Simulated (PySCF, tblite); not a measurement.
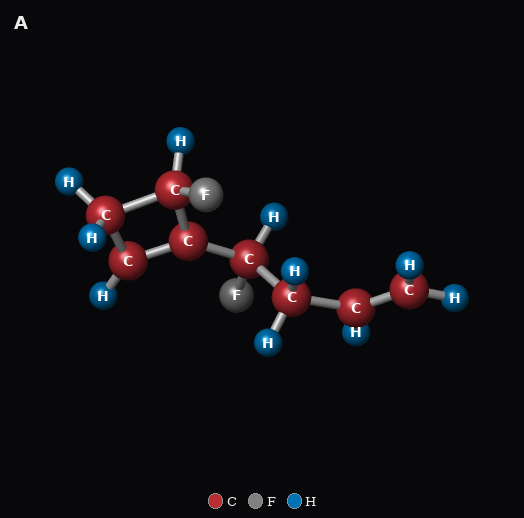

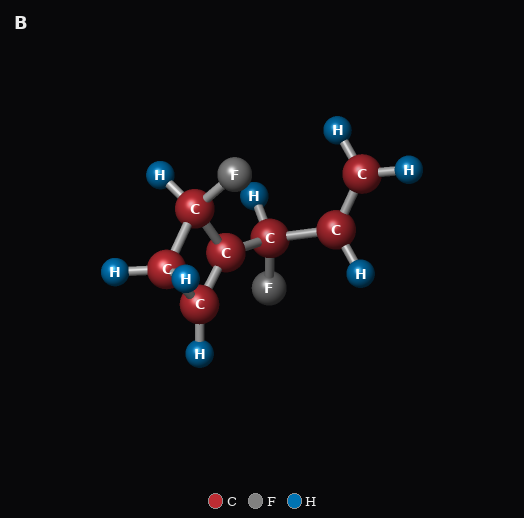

Two related species, optimised with GFN2-xTB; properties computed with PySCF 2.14.0. Both: charge 0, singlet.

What are A and B?

Answer. A is C8H10F2 (C=CC[C@@H](F)C1=CC[C@H]1F), B is C7H8F2 (C=C[C@@H](F)C1=CC[C@H]1F).

Compare them. With PBE0/pcSseg-1: dipole moment (D), HOMO–LUMO gap (eV), HOMO energy (Kohn–Sham orbital) (eV).

```
                            quantity      A      B
                   dipole moment (D)   1.10   0.98
                  HOMO–LUMO gap (eV)   7.25   6.98
HOMO energy (Kohn–Sham orbital) (eV)  −7.49  −7.54
```

Each is one conformer, and GFN2-xTB frequency runs at these geometries show minima.

Timing: 4 timed runs behind this (inputs of 17 to 20 atoms) needed 0.89 to 83 s of wall time each, on one thread of Arm Neoverse N1. The hosts were shared with other jobs.
